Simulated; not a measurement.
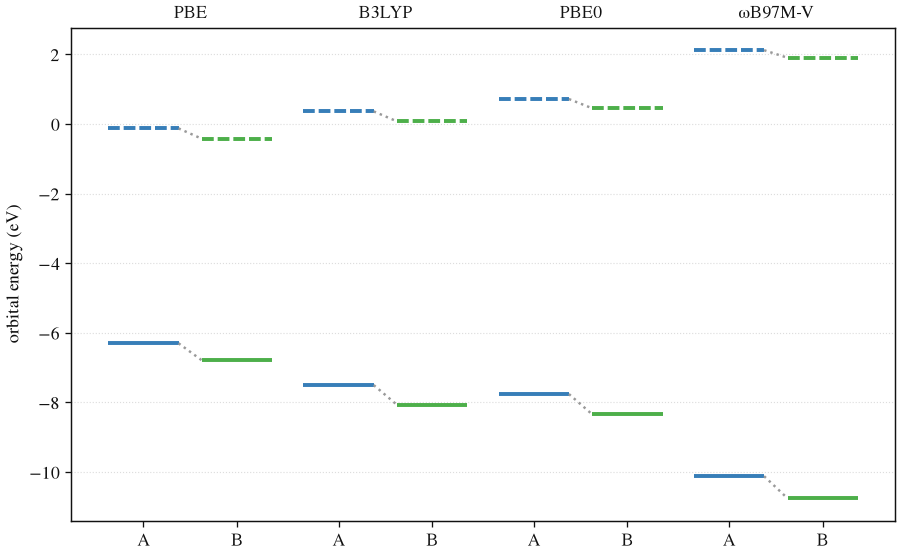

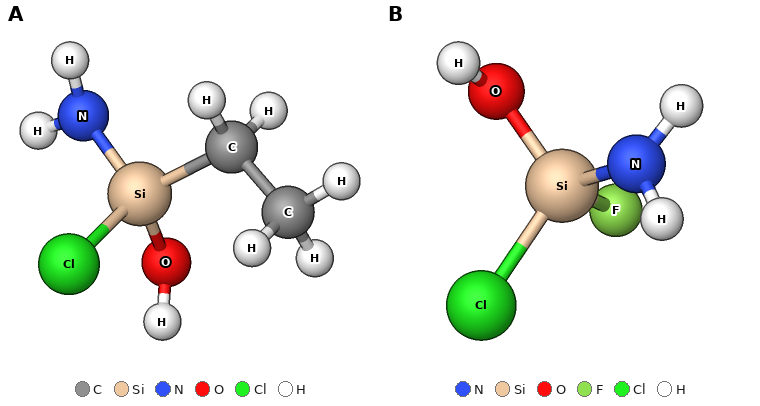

One change: A, C₂H₈ClNOSi (SMILES CC[Si@@](N)(O)Cl), becomes B, SiNH₃OClF (SMILES N[Si@@](O)(F)Cl). C₂H₅ on Si is replaced by F. HOMO (solid) and LUMO (dashed) computed in def2-TZVPP at PBE0-D4/def2-TZVP geometries, both minima by their frequencies, gas phase. Empty levels above zero depend strongly on the basis.

### What does the change do to HOMO and LUMO?

PBE: the HOMO falls by 0.49 eV, the LUMO falls by 0.30 eV, and the separation goes from 6.17 to 6.37 eV. B3LYP: the HOMO falls by 0.57 eV, the LUMO falls by 0.29 eV, and the separation goes from 7.86 to 8.15 eV. PBE0: the HOMO falls by 0.59 eV, the LUMO falls by 0.27 eV, and the separation goes from 8.48 to 8.80 eV. ωB97M-V: the HOMO falls by 0.64 eV, the LUMO falls by 0.22 eV, and the separation goes from 12.24 to 12.66 eV.

### Do the functionals agree on the effect?

They agree on the direction for both levels; the HOMO shift lies between −0.64 and −0.49 eV and the LUMO shift between −0.30 and −0.22 eV, while the separations themselves differ by up to 6.3 eV between functionals.

Note: one conformer of each flexible molecule.
